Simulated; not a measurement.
# Band structure of GaSe

A single layer of GaSe with a hexagonal cell, 4.8 Å from its lowest to its highest nuclei; a = 3.817 Å in the plane. The plot shows bands calculated with the PBE functional (a plane-wave cutoff of 420 eV and 6 × 6 × 1 k-points). Dots are the computed points. Zero is the top of the valence band.

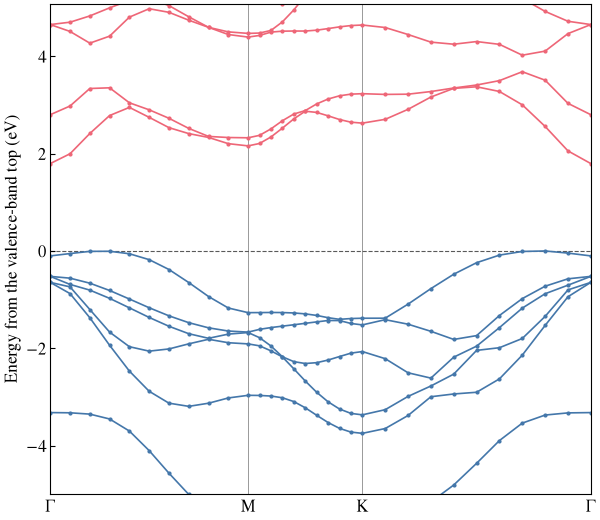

Along this path the valence-band top lies between Γ and K (about 20 % of the way from Γ) and the conduction-band bottom at Γ. The gap between them is 1.80 eV and indirect; the smallest vertical gap is 1.90 eV, at Γ. Another maximum, between Γ and M (about 30 % of the way from Γ), lies only 6 meV lower. PBE as a rule gives too small a gap, so the measured one is probably larger. Spin–orbit coupling isn't included.

| point | highest filled (eV) | lowest empty (eV) | difference (eV) |
| --- | --- | --- | --- |
| Γ | −0.10 | 1.80 | 1.90 |
| M | −1.27 | 2.16 | 3.43 |
| K | −1.38 | 2.63 | 4.01 |

The run (SCF and bands, PBE, GaSe, 4 atoms, k-mesh 6×6×1, cutoff 420 eV) took 20 s on 1 × NVIDIA H100 80GB HBM3 (shared by up to 6 runs) with 3 threads of AMD EPYC 7R13 (Zen 3), shared host.
